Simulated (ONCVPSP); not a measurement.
**Pb: pseudopotential generation**

- system: lead (Pb, Z = 82), core [Xe] 4f14 5d10, reference valence 6s2 6p2, valence charge 4.
- method: ONCV potential, LDA (Perdew-Zunger), scalar-relativistic, made with ONCVPSP 4.0.1

## Input
```
# ATOM AND REFERENCE CONFIGURATION
# atsym  z   nc   nv     iexc    psfile
  Pb 82.00   13    2        3      upf
#
#   n    l    f
    1    0    2.00
    2    0    2.00
    2    1    6.00
    3    0    2.00
    3    1    6.00
    3    2   10.00
    4    0    2.00
    4    1    6.00
    4    2   10.00
    4    3   14.00
    5    0    2.00
    5    1    6.00
    5    2   10.00
    6    0    2.00
    6    1    2.00
#
# PSEUDOPOTENTIAL AND OPTIMIZATION
# lmax
    2
#
#   l,   rc,      ep,       ncon, nbas, qcut
    0    1.70    0.00    4    9    4.50
    1    2.05    0.00    3    7    4.10
    2    2.20    0.03    4    8    4.50
#
# LOCAL POTENTIAL
# lloc, lpopt,  rc(5),   dvloc0
    4    5    1.25    0.00
#
# VANDERBILT-KLEINMAN-BYLANDER PROJECTORs
# l, nproj, debl
    0    2    2.10
    1    1    0.50
    2    2    3.90
#
# MODEL CORE CHARGE
# icmod, fcfact, rcfact
    0    0.00    0.00
#
# LOG DERIVATIVE ANALYSIS
# epsh1, epsh2, depsh
   -2.00    5.00    0.02
#
# OUTPUT GRID
# rlmax, drl
    6.00    0.01
#
# TEST CONFIGURATIONS
# ncnf
    4
# nvcnf
#   n    l    f
    2
    6    0    2.00
    6    1    1.00
#
    2
    6    0    2.00
    6    1    0.00
#
    2
    6    0    1.00
    6    1    0.00
#
    2
    6    0    2.00
    6    1    1.50
#
```

Hardware: 1 CPU thread, shared host.

Command:
```bash
oncvpsp.x < Pb.dat > Pb.out
```

## The program's output (extracts)
```
ONCVPSP  (Optimized Norm-Conservinng Vanderbilt PSeudopotential)
scalar-relativistic version 4.0.1

#   n    l    f        energy (Ha)
    1    0    2.00    -3.2364885E+03
    2    0    2.00    -5.7892844E+02
    2    1    6.00    -4.9670031E+02
    3    0    2.00    -1.3895969E+02
    3    1    6.00    -1.1539005E+02
    3    2   10.00    -9.1331780E+01
    4    0    2.00    -3.1432777E+01
    4    1    6.00    -2.3707992E+01
    4    2   10.00    -1.4771326E+01
    4    3   14.00    -4.8971832E+00
    5    0    2.00    -5.3074417E+00
    5    1    6.00    -3.1588589E+00
    5    2   10.00    -7.8228232E-01
    6    0    2.00    -4.5289292E-01
    6    1    2.00    -1.3634936E-01

Reference configufation results
  iterations    22
  all-electron total energy (Ha)   -2.08707018D+04

Begin loop to  construct optimized pseudo wave functions
and semi-local pseudopoentials for all angular momenta

   Wellstate for l =  0  n =  8
     eigenvalue =   1.6471
     asymptotic potential =   2.1471
     half-point radius =  4.3928

Calculating optimized projector #   1

 for l=   0

    Fraction of norm inside rc  0.217353
    Optimizing pswf for qcut=   4.51 a_B^-1,  ecut=  10.16 Ha
    Residual kinetic energy error=  6.79D-04 Ha
 ERROR pspot:  first pseudo wave function has node,          program will stop
 ERROR pspot: try changing psp parameters for this l
```

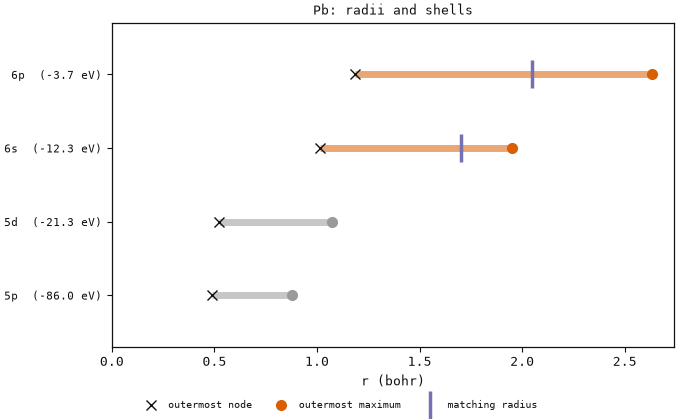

**Figure 1.** Outer shells of the all-electron reference atom: each bar runs from the outermost node (or the nucleus) to the outermost maximum of u(r); the tick is the radius chosen for the pseudo-wave. Shells without a tick have no pseudo-wave of their own. Levels, nodes and maxima are from ld1.x, scalar-relativistic.

- Radii against the shells: 6s: 1.70 bohr, between node and maximum; 6p: 2.05 bohr, between node and maximum.

## Outcome

| quantity | value |
| --- | --- |
| outcome | ended with an error |

## Diagnosis

The generator stopped with the message “ERROR pspot: first pseudo wave function has node, program will stop”. In words: the optimised pseudo-wave of the first projector has a node, so the radial equation cannot be inverted for a potential. It was at work on the s channel when it stopped.

The ONCVPSP run behind this lasted 0.33 s of wall time on one thread (processor not recorded).
